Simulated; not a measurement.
Molecular dynamics, with input and output: C2H7NOSn (part 3 of 3)

The same run, continued: C2H7NOSn; RKS PBE0-D4/def2-SVP. It belongs to a series of runs on one base structure; here: dynamics from the highest image of the converged band.

Geometry of the input (Å):
```
C  -1.4091  1.7774  0.6882
N  -0.6362  0.9465  1.3427
Sn 0.4191  -0.7490  0.5859
C  -0.1038  -0.8665  -1.4945
O  2.3606  -0.3901  0.8188
H  -1.1491  1.8441  1.9426
H  -1.6062  1.6560  -0.4129
H  0.1647  -2.1315  1.5587
H  -0.6872  -1.7763  -1.6898
H  -0.7022  0.0130  -1.7774
H  0.8185  -0.8843  -2.0909
H  2.6080  0.5055  0.5628
```

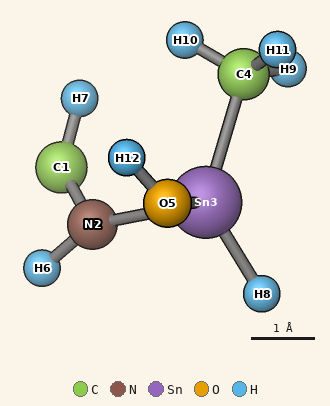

The geometry at step 88 of the log (ball-and-stick view, seen at a tilt; atoms are numbered from 1 in the order of the input).

**Trajectory as extended XYZ, continued**
```
12
Properties=species:S:1:pos:R:3:forces:R:3 step=26 time_fs=13.0 energy=-11542.08903 temperature=518.4
C    -1.4083    1.8386    0.6738   -1.1695   0.2920  -0.7843
N    -0.6982    0.9311    1.3066   -0.4811   1.9681   0.7008
Sn    0.4214   -0.7539    0.5937    0.0758  -0.2188  -0.0760
C    -0.0581   -0.8427   -1.4623   -1.0206   0.2328  -0.3445
O     2.3410   -0.3847    0.7780    0.5285   0.0520   0.3041
H    -0.8738    1.7158    2.0244    1.5925  -1.8841   0.9979
H    -1.8026    1.6193   -0.3294    0.2611  -0.4311  -0.9851
H     0.2981   -2.2753    1.3561   -0.0965   0.0473   0.2813
H    -0.7802   -1.6737   -1.5951    0.1359   0.2722  -0.0441
H    -0.5733    0.1184   -1.7121    0.3204  -0.5407  -0.1483
H     0.8026   -1.0317   -2.1169    0.1029   0.1929   0.1325
H     2.7236    0.4482    0.4832   -0.2494   0.0176  -0.0342
12
Properties=species:S:1:pos:R:3:forces:R:3 step=35 time_fs=17.5 energy=-11543.38272 temperature=1513.7
C    -1.4331    1.8519    0.6506   -0.2100  -0.1816   0.2191
N    -0.7275    0.9624    1.3016    0.6841   0.9686   1.1145
Sn    0.4223   -0.7562    0.5960   -0.3388  -0.0205  -0.1743
C    -0.0582   -0.8252   -1.4538   -0.1177  -0.9376  -0.5176
O     2.3443   -0.3842    0.7710    0.8127   0.8219   0.0378
H    -0.4413    1.2997    2.2798   -0.5664  -0.7475  -1.6902
H    -1.7246    1.5545   -0.4039    0.5152  -0.3338   0.4501
H     0.3200   -2.2840    1.3570   -0.1123   0.0710   0.2619
H    -0.7678   -1.6398   -1.6533   -0.3608   0.0611   0.2356
H    -0.5225    0.1150   -1.7369   -0.0025   0.3746  -0.4023
H     0.7959   -1.1238   -2.0877    0.1377   0.6045   0.2293
H     2.6906    0.4656    0.4307   -0.4412  -0.6808   0.2362
12
Properties=species:S:1:pos:R:3:forces:R:3 step=44 time_fs=22.0 energy=-11542.23707 temperature=632.2
C    -1.4619    1.8633    0.6301    0.7246  -0.5744   0.9801
N    -0.7443    1.0019    1.3120    3.3232  -2.7707   1.4987
Sn    0.4225   -0.7587    0.5980   -0.7097  -0.2847  -0.9598
C    -0.0628   -0.8193   -1.4537   -0.3980  -0.1140  -0.7110
O     2.3541   -0.3798    0.7666    0.0612  -0.4383   0.5815
H    -0.1340    0.8040    2.2675   -3.4381   3.1166  -2.0831
H    -1.5668    1.4310   -0.4252   -0.0234   0.2468   0.7180
H     0.3210   -2.2767    1.4076   -0.0776   0.1991   0.1499
H    -0.8132   -1.5904   -1.6725   -0.1814  -0.0112   0.1408
H    -0.4567    0.1479   -1.8240    0.2087  -0.2096   0.1194
H     0.8217   -1.1147   -2.0243    0.2858   0.1788  -0.1111
H     2.6208    0.4504    0.3894    0.2248   0.6616  -0.3234
12
Properties=species:S:1:pos:R:3:forces:R:3 step=53 time_fs=26.5 energy=-11541.97869 temperature=434.1
C    -1.4780    1.8632    0.6269    1.4629  -1.4175   1.9065
N    -0.7306    1.0152    1.3267   -2.1351  -0.0105  -7.1054
Sn    0.4218   -0.7616    0.5986   -0.4234  -0.1107  -0.7989
C    -0.0721   -0.8169   -1.4650    0.1539   0.0495  -0.6874
O     2.3667   -0.3762    0.7673    0.2657   1.4117  -0.5659
H    -0.2957    0.7710    2.0863    1.6104   1.0095   7.1912
H    -1.4139    1.3479   -0.3458   -0.6116   0.4748  -0.9080
H     0.3060   -2.2344    1.4863   -0.0878   0.1547   0.0252
H    -0.8853   -1.5406   -1.6663    0.4075   0.0601  -0.0892
H    -0.3640    0.1600   -1.8946   -0.0939  -0.0761   0.3671
H     0.8825   -1.0700   -1.9709   -0.4294  -0.3212   0.0010
H     2.5611    0.4880    0.3149   -0.1192  -1.2242   0.6637
12
Properties=species:S:1:pos:R:3:forces:R:3 step=61 time_fs=30.5 energy=-11542.64190 temperature=944.2
C    -1.4750    1.8462    0.6456    0.6894  -0.9911  -0.0554
N    -0.7217    1.0153    1.2990    2.0634  -1.4852   4.4520
Sn    0.4205   -0.7642    0.5980   -0.3885   0.8091  -0.0887
C    -0.0786   -0.8140   -1.4833    0.7448   0.1969   0.3320
O     2.3784   -0.3666    0.7661   -0.5675  -0.3760   0.2214
H    -0.4469    1.0264    2.5065   -1.6101   0.9028  -4.2167
H    -1.3685    1.3555   -0.3771   -0.5921   0.8382   0.0095
H     0.2783   -2.1715    1.5631   -0.1147   0.0724   0.0414
H    -0.9012   -1.4946   -1.6740   -0.0988  -0.4306  -0.2980
H    -0.2936    0.1630   -1.9047   -0.3815   0.5446   0.1247
H     0.8865   -1.0785   -1.9309   -0.1248  -0.6074  -0.2916
H     2.5232    0.4504    0.2939    0.3803   0.5263  -0.2305
12
Properties=species:S:1:pos:R:3:forces:R:3 step=70 time_fs=35.0 energy=-11543.07784 temperature=1278.8
C    -1.4615    1.8128    0.6651   -0.2204   0.0109  -1.8223
N    -0.6910    1.0009    1.3174   -0.6766   1.5443   3.8037
Sn    0.4185   -0.7661    0.5972    0.0120   0.8789   0.3393
C    -0.0771   -0.8074   -1.5009    0.0957   0.1251   0.0955
O     2.3857   -0.3580    0.7664   -0.4332   1.0273  -0.7997
H    -0.8325    1.4291    2.3588    1.4096  -2.3857  -2.4632
H    -1.4191    1.4992   -0.4247   -0.2034   0.1865   0.0637
H     0.2274   -2.0898    1.6554   -0.0698  -0.0763  -0.0330
H    -0.9164   -1.4949   -1.7265    0.2643   0.2984   0.0481
H    -0.2711    0.2236   -1.8820   -0.0160  -0.5680   0.2578
H     0.8635   -1.1850   -1.9345   -0.1936  -0.0158  -0.2089
H     2.5390    0.4700    0.2425    0.0312  -1.0258   0.7190
12
Properties=species:S:1:pos:R:3:forces:R:3 step=79 time_fs=39.5 energy=-11542.08761 temperature=513.0
C    -1.4503    1.7784    0.6570   -0.3688   0.6062  -1.5668
N    -0.6609    0.9923    1.3655   -0.4163  -0.3476  -2.7542
Sn    0.4165   -0.7665    0.5970    0.3034   0.7498   0.5288
C    -0.0719   -0.8010   -1.5153    0.5049  -1.1064   0.5704
O     2.3863   -0.3452    0.7620   -0.9412  -1.1983   0.5637
H    -1.0801    1.5965    2.0387    0.6196  -0.1824   3.7487
H    -1.5081    1.6799   -0.4620    0.3062  -0.5775  -0.0830
H     0.1639   -2.0189    1.7394    0.0366  -0.0664  -0.2010
H    -0.9047   -1.4589   -1.7741   -0.4345   0.0902   0.2092
H    -0.2586    0.2207   -1.8262    0.0560   0.3905  -0.3506
H     0.8078   -1.2925   -1.9768   -0.0325   0.6234  -0.0308
H     2.5832    0.4223    0.2509    0.3666   1.0184  -0.6344
12
Properties=species:S:1:pos:R:3:forces:R:3 step=88 time_fs=44.0 energy=-11541.80761 temperature=302.2
C    -1.4445    1.7538    0.6286   -0.0915   0.7946   0.5960
N    -0.6420    0.9857    1.3841   -3.2583   3.1378   0.4195
Sn    0.4150   -0.7656    0.5975    0.4280   0.7525   0.4270
C    -0.0617   -0.8078   -1.5216   -0.6827   0.0398   0.4647
O     2.3775   -0.3392    0.7596    0.1176   0.9558  -0.8493
H    -1.1409    1.6337    2.2544    2.5051  -3.1172  -2.0417
H    -1.5383    1.7521   -0.5052    0.7898  -1.0908   0.2929
H     0.1072   -1.9633    1.7866    0.1240  -0.1542  -0.2486
H    -0.9563   -1.3968   -1.7812   -0.0969   0.1624   0.3167
H    -0.2307    0.2486   -1.8183    0.2300  -0.3852  -0.0689
H     0.7591   -1.3017   -2.0349    0.5561   0.2157  -0.1910
H     2.6693    0.4471    0.2163   -0.6214  -1.3112   0.8826
12
Properties=species:S:1:pos:R:3:forces:R:3 step=96 time_fs=48.0 energy=-11542.93886 temperature=1177.3
C    -1.4405    1.7420    0.6099   -0.0565   0.6772   1.5578
N    -0.6574    1.0093    1.3958   -0.1550  -1.0386  -7.8196
Sn    0.4142   -0.7638    0.5986    0.2630   1.2213   0.3422
C    -0.0589   -0.8159   -1.5210   -0.0870  -0.0677  -0.0148
O     2.3678   -0.3322    0.7543   -0.6849  -1.3079   0.7972
H    -0.8547    1.2502    2.2736   -0.4476   0.6978   5.1933
H    -1.4458    1.6507   -0.5048    0.7789  -0.9165   0.1735
H     0.0758   -1.9384    1.7895    0.1417  -0.2720  -0.1681
H    -1.0218   -1.3220   -1.7411    0.4159   0.0117   0.1371
H    -0.1749    0.2371   -1.8286    0.0485  -0.0376   0.0629
H     0.7798   -1.2652   -2.1037   -0.4364   0.1093   0.4421
H     2.6924    0.3878    0.2404    0.2192   0.9230  -0.7037
12
Properties=species:S:1:pos:R:3:forces:R:3 step=105 time_fs=52.5 energy=-11542.31823 temperature=695.9
C    -1.4381    1.7397    0.6091   -0.4002   0.6278   0.2858
N    -0.6822    1.0296    1.3580    2.3859  -3.8062   2.9421
Sn    0.4137   -0.7599    0.6002   -0.0147   1.2257  -0.5009
C    -0.0571   -0.8245   -1.5185    0.0732   0.8007   0.6839
O     2.3516   -0.3340    0.7539    0.7260   0.8276  -0.5705
H    -0.5139    0.8221    2.5758   -1.5993   2.1391  -4.1013
H    -1.2167    1.3899   -0.4581   -0.2680   0.4441   0.6805
H     0.0661   -1.9578    1.7649    0.1356  -0.1753  -0.0123
H    -1.0450   -1.2464   -1.6784   -0.1684  -0.4660  -0.2892
H    -0.1053    0.2256   -1.8304   -0.1766   0.2997   0.1186
H     0.7525   -1.2226   -2.1218    0.1582  -0.7429  -0.0641
H     2.7237    0.4043    0.1977   -0.8518  -1.1743   0.8274
12
Properties=species:S:1:pos:R:3:forces:R:3 step=114 time_fs=57.0 energy=-11542.44436 temperature=781.2
C    -1.4404    1.7464    0.6140    0.6608  -0.5191  -0.5323
N    -0.6774    1.0016    1.3486    1.8397  -2.8865  -1.0448
Sn    0.4132   -0.7541    0.6011   -0.0234   0.2794  -0.5901
C    -0.0548   -0.8220   -1.5076   -0.1360   0.5525  -0.0039
O     2.3393   -0.3349    0.7532   -0.3848  -1.6390   1.4440
H    -0.4509    0.7685    2.2780   -1.0526   1.6489   2.5052
H    -1.0462    1.2147   -0.3178   -1.5924   1.6643  -0.7534
H     0.0835   -2.0103    1.7328    0.1574   0.0187  -0.1277
H    -1.0698   -1.2406   -1.6608    0.4372   0.0181  -0.1519
H    -0.0664    0.2506   -1.8104   -0.1721  -0.3778   0.0629
H     0.7287   -1.2961   -2.1297   -0.2993  -0.2094   0.3875
H     2.6671    0.3420    0.2066    0.5655   1.4499  -1.1955
12
Properties=species:S:1:pos:R:3:forces:R:3 step=123 time_fs=61.5 energy=-11542.96495 temperature=1192.5
C    -1.4338    1.7472    0.6160    1.2167  -0.8483   1.4280
N    -0.6503    0.9352    1.3178   -0.0185   0.4475   4.0931
Sn    0.4126   -0.7477    0.6011   -0.2767  -0.2645  -0.2094
C    -0.0541   -0.8121   -1.4946    0.0743  -0.5661   0.2878
O     2.3282   -0.3443    0.7610    1.1174   1.4244  -1.0399
H    -0.5640    1.0197    2.4829   -0.6353   0.0611  -3.7287
H    -1.1346    1.3033   -0.3302   -0.7390   0.3778  -1.7952
H     0.1292   -2.0592    1.6785    0.0712   0.1229  -0.1139
H    -1.0407   -1.2427   -1.6728   -0.3299   0.0184   0.0318
H    -0.0571    0.2342   -1.7882    0.0460   0.3256  -0.4533
H     0.6677   -1.4124   -2.0772    0.0727   0.2981   0.2558
H     2.6287    0.3782    0.1285   -0.5989  -1.3971   1.2438
12
Properties=species:S:1:pos:R:3:forces:R:3 step=131 time_fs=65.5 energy=-11542.42784 temperature=781.1
C    -1.4109    1.7347    0.6304    0.9800  -1.1148  -1.0843
N    -0.6308    0.8825    1.3034   -2.2022   3.6002   3.9111
Sn    0.4118   -0.7424    0.6008   -0.0189  -0.8435  -0.2644
C    -0.0539   -0.8080   -1.4800   -0.7710   0.1686   0.2286
O     2.3257   -0.3464    0.7643   -0.0187  -1.1429   1.2442
H    -0.7025    1.2348    2.5507    0.6544  -1.8929  -4.6218
H    -1.3483    1.4762   -0.5504    0.0275   0.0874   1.9377
H     0.1818   -2.0875    1.6133   -0.0440  -0.0773   0.0812
H    -1.0475   -1.2365   -1.6784   -0.1631   0.2177   0.2230
H    -0.0435    0.2430   -1.8285    0.1843  -0.4315  -0.2227
H     0.6254   -1.4804   -1.9920    0.6882   0.0758  -0.2667
H     2.5562    0.3147    0.1487    0.6833   1.3533  -1.1660
12
Properties=species:S:1:pos:R:3:forces:R:3 step=140 time_fs=70.0 energy=-11541.91172 temperature=393.9
C    -1.3741    1.7085    0.6326   -1.1615   1.2389  -1.0944
N    -0.6331    0.8601    1.3204    0.2346  -3.6511 -12.8860
Sn    0.4108   -0.7377    0.6000    0.1154  -1.0956  -0.0416
C    -0.0629   -0.8041   -1.4616   -0.0079  -0.6536  -0.4846
O     2.3264   -0.3531    0.7743    0.9492   1.5815  -1.3665
H    -0.7665    1.2332    2.0688   -0.7988   4.4757  13.1326
H    -1.5709    1.6647   -0.5113    1.0150  -1.0578   1.0454
H     0.2333   -2.1331    1.5524   -0.1008  -0.1456   0.0827
H    -1.0790   -1.1948   -1.6483    0.1422   0.0683   0.1175
H     0.0027    0.1948   -1.9146    0.1429  -0.0513  -0.0273
H     0.6650   -1.5197   -1.9232   -0.3846   0.5763   0.1444
H     2.5443    0.3490    0.0871   -0.1457  -1.2858   1.3776
12
Properties=species:S:1:pos:R:3:forces:R:3 step=149 time_fs=74.5 energy=-11541.83205 temperature=321.5
C    -1.3513    1.7001    0.6278   -0.9471   1.7455   1.8900
N    -0.6505    0.8426    1.2770   -1.7226   3.8752   4.8949
Sn    0.4101   -0.7350    0.5991    0.5490  -1.6509   0.1029
C    -0.0732   -0.8071   -1.4494    0.0368   0.5690  -0.2609
O     2.3351   -0.3502    0.7770   -0.3003  -1.3786   1.4977
H    -0.7521    1.3529    2.4708    1.3922  -2.9653  -3.8525
H    -1.6439    1.6659   -0.3818    0.3816  -1.2188  -2.4279
H     0.2673   -2.2001    1.5049   -0.0810   0.1987  -0.0788
H    -1.0983   -1.1443   -1.5986   -0.1757  -0.2820  -0.1553
H     0.0732    0.1315   -2.0032   -0.1039   0.1897   0.3056
H     0.6658   -1.4872   -1.8488    0.1333  -0.7421  -0.4210
H     2.5542    0.2882    0.1435    0.8377   1.6597  -1.4947
```

**Results in brief**

| quantity | value |
| --- | --- |
| outcome | finished |
| mean temperature over the second half | 772 K |
| trajectory | 149 steps, 74.5 fs |
| ensemble | nve |
| temperature in the input | 300.0 K |
| time step | 0.5 fs |
| potential energy (last step) | −11541.8321 eV |
| mean-field energy (last step) | −11541.6135 eV |
| largest force (length of the vector) (last step) | 6.476 eV/Å |
| wall time | 7.2 min (CPU time 14 min) |
| peak memory | 0.31 GiB |

**Remarks**

So short a trajectory is not equilibrated.

Hardware used: 2 threads of AMD EPYC 7R13 (Zen 3). The host was shared with other jobs. The program was a development build.
